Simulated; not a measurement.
# C$_{2}$H$_{5}$Al$_{2}$N: single-point calculation

C$_{2}$H$_{5}$Al$_{2}$N, SMILES N[C]1=[C]([AlH2])[AlH]1, set up with RKS B3LYP-d3bjatm/cc-pVTZ-DK.

The geometry comes from this level: PBE0-D4/def2-TZVP.

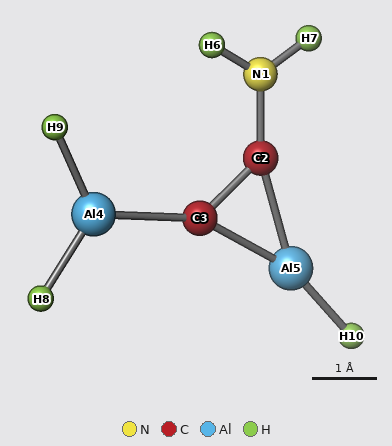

**Figure 1.** The structure as given in the input (ball-and-stick view, seen at a tilt; atoms are numbered from 1 in the order of the input). Sticks mark near contacts.

## The input
```yaml
crystal:
  periodic: [true, true, true]
  atoms:
    - {symbol: N, position_ang: [-0.802426, 1.648002, -0.196432]}
    - {symbol: C, position_ang: [0.047081, 0.727519, -0.659371]}
    - {symbol: C, position_ang: [0.381808, -0.522963, -0.120803]}
    - {symbol: Al, position_ang: [-0.133342, -1.504266, 1.434287]}
    - {symbol: Al, position_ang: [1.298444, -0.193875, -1.700103]}
    - {symbol: H, position_ang: [-1.315503, 1.501317, 0.660728]}
    - {symbol: H, position_ang: [-0.947392, 2.510454, -0.686871]}
    - {symbol: H, position_ang: [0.472562, -2.947343, 1.710229]}
    - {symbol: H, position_ang: [-1.174340, -0.914210, 2.496967]}
    - {symbol: H, position_ang: [2.256107, -0.355733, -2.935630]}
basis:
  gaussian: {orbitals: cc-pVTZ-DK}
hamiltonian: {xc: {name: B3LYP}, dispersion: d3bjatm}
```

Command:
```bash
dft run in.yaml --threads 2 --pin off --events-out ev --progress --plain --max-ram 4352MiB
```

## Output
```
Error: YAML parse error: error: line 2 column 3: crystal: missing field `lattice` (a structure is typed as `lattice` and `atoms`, a molecule's as `atoms` in Å alone, or read from a run's directory, `checkpoint`)
 --> <input>:2:3
  |
1 | crystal:
2 |   periodic: [true, true, true]
  |   ^ crystal: missing field `lattice` (a structure is typed as `lattice` and `atoms`, a molecule's as `atoms` in Å alone, or read from a run's directory, `checkpoint`)
3 |   atoms:
4 |     - {symbol: N, position_ang: [-0.802426, 1.648002, -0.196432]}
  |
```

## Outcome

| quantity | value |
| --- | --- |
| outcome | refused by the program |
| hardware | 2 threads of Arm Neoverse V1, 23 GiB of memory available, shared host |

## Diagnosis

The input was spoiled on purpose: periodic. The program refused the input: “YAML parse error: error: line 2 column 3: crystal: missing field `lattice` (a structure is typed as `lattice` and `atoms`, a molecule's as `atoms` in Å alone, or read from a run's directory, `checkpoint`) --> <input>:2:3 | 1 | crystal: 2 | periodic: [true, true, true] | ^ crystal: missing field `lattice` (a structure …”

The run behind this (10 atoms in its input) lasted 0.05 s of wall time on 2 threads of Arm Neoverse V1. The machine was shared, and the program was a development build.
